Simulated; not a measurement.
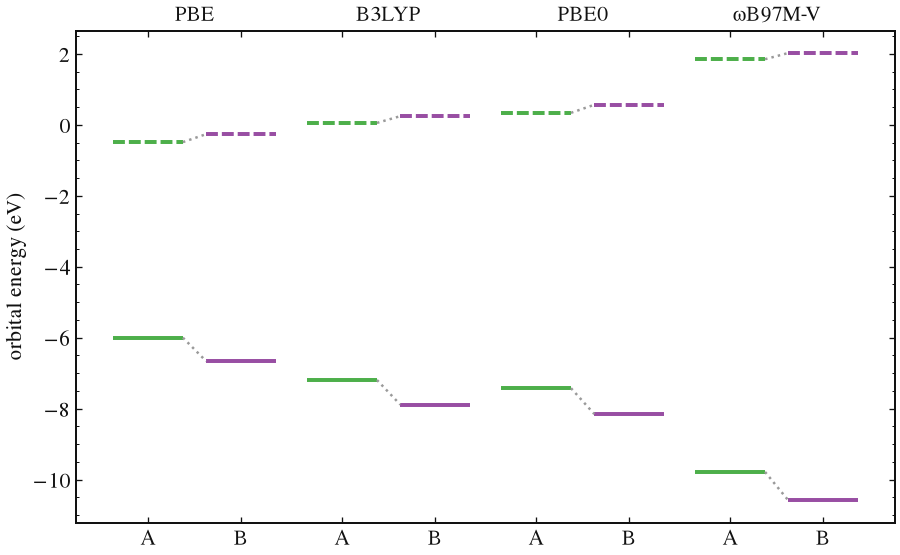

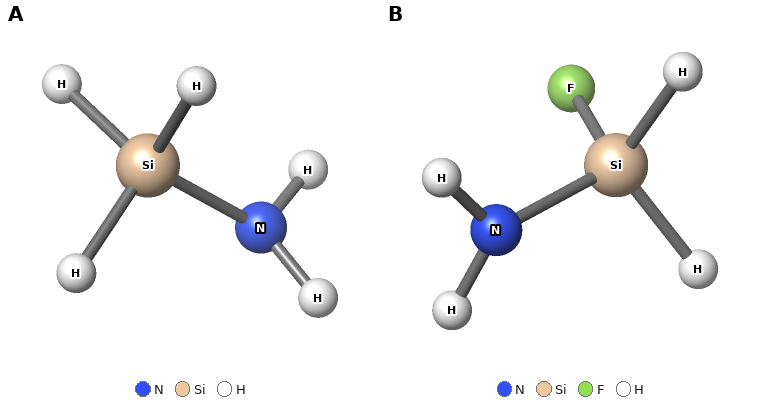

One change: A, SiNH₅ (SMILES N[SiH3]), becomes B, SiNH₄F (SMILES N[SiH2]F). H on Si is replaced by F. HOMO (solid) and LUMO (dashed) computed in def2-TZVPP at PBE0-D4/def2-TZVP geometries, both minima by their frequencies, gas phase. Empty levels above zero depend strongly on the basis.

Question: What does the change do to HOMO and LUMO?

Answer: PBE: the HOMO falls by 0.66 eV, the LUMO rises by 0.22 eV, and the separation goes from 5.51 to 6.40 eV. B3LYP: the HOMO falls by 0.69 eV, the LUMO rises by 0.19 eV, and the separation goes from 7.25 to 8.13 eV. PBE0: the HOMO falls by 0.73 eV, the LUMO rises by 0.23 eV, and the separation goes from 7.76 to 8.72 eV. ωB97M-V: the HOMO falls by 0.80 eV, the LUMO rises by 0.17 eV, and the separation goes from 11.63 to 12.61 eV.

Question: Do the functionals agree on the effect?

Answer: They agree on the direction for both levels; the HOMO shift lies between −0.80 and −0.66 eV and the LUMO shift between 0.17 and 0.23 eV, while the separations themselves differ by up to 6.2 eV between functionals.
